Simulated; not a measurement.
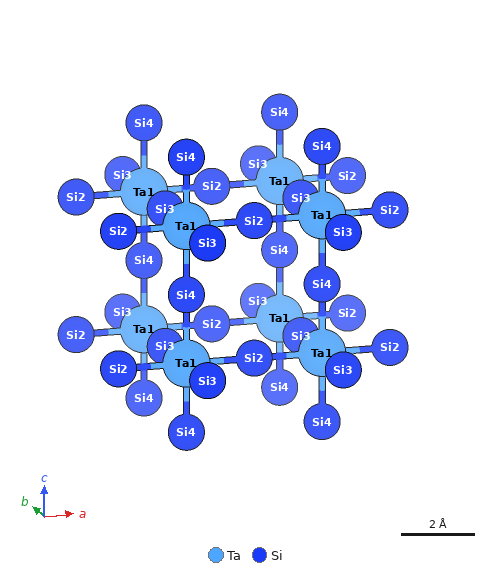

Crystalline TaSi₃ (a generated structure, set up in Pm-3m) (coarse preliminary run), before the relaxation. Style: ball-and-stick. Shown: the cell of the calculation, slightly off an axis.

The calculation used DFT PBE, scalar-relativistic, plane waves, PAW.

The input:
```yaml
crystal:
  lattice:
    - [3.9015636, 0.0, 0.0]
    - [0.0, 3.9015636, 0.0]
    - [0.0, 0.0, 3.9015636]
  atoms:
    - { symbol: Ta, position: [0.0, 0.0, 0.0] }
    - { symbol: Si, position: [0.5, 0.0, 0.0] }
    - { symbol: Si, position: [0.0, 0.5, 0.0] }
    - { symbol: Si, position: [0.0, 0.0, 0.5] }
basis:
  ecutwfc: 420
kpoints:
  mp_grid: { grid: [4, 4, 4] }
hamiltonian:
  xc: pbe
scf:
  occupations: { method: gaussian, width: 0.1 }
  lower_state_search: "off"
output:
  forces: true
  stress: true
  eigenvalues: true
relax:
  adjacent_minimum: "off"
  f_tol: 0.04
  max_steps: 70
  cell: { stress_tol: 0.4 }
```

Command:
```bash
dft run input.yaml --threads 1 --pin off --max-ram 2560MiB --backend cpu --events-out ev --progress --plain --runs-dir out
```

What does the optimiser find from here?

The atoms keep their places relative to the cell (all moves are under 0.005 Å). Cell: a = b = c 3.902 → 4.900 Å (+25.6 %). Volume +98.1 %. Among the contacts that change: Si2–Si3 2.759 → 3.465 Å, Ta1–Si2 1.951 → 2.450 Å. The space group stays Pm-3m (No. 221). The energy falls by 14.194 eV per cell of the calculation in 7 accepted moves (9 points after the start). All forces vanish by symmetry, so only the cell relaxes. Pressure: 132.36 GPa at the start and 0.09 GPa at the end. The SCF was repeated twice at an unchanged geometry on a basis and grid sized afresh for the cell, which shifted the energy by 0.143 eV per cell of the calculation at most.

Final geometry:

```
Ta Si
1.0
     4.90016    0.00000    0.00000
     0.00000    4.90016    0.00000
     0.00000    0.00000    4.90016
Ta Si
1 3
Direct
  0.00000 0.00000 0.00000
  0.50000 0.00000 0.00000
  0.00000 0.50000 0.00000
  0.00000 0.00000 0.50000
```

The end point in the same view:

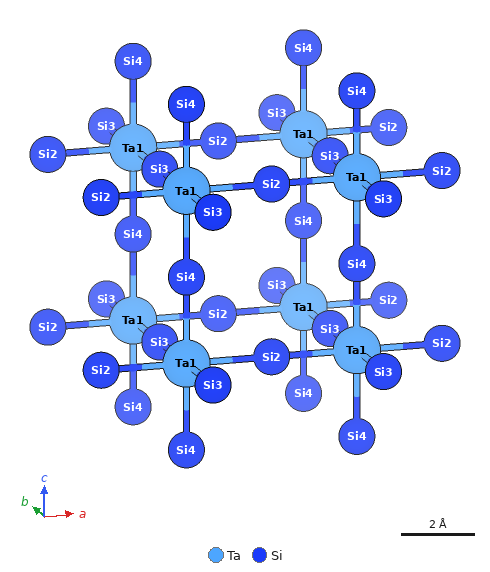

Limits of the set-up: the k-point mesh may be coarse for a cell with partly filled bands.

Run time: the PBE cell relaxation behind this (4 atoms in its input) took 6.8 s of wall time on one thread of Intel Xeon 6975P-C (Granite Rapids), with a peak memory of 0.4 GiB. The host was shared with other jobs. The program was a development build.
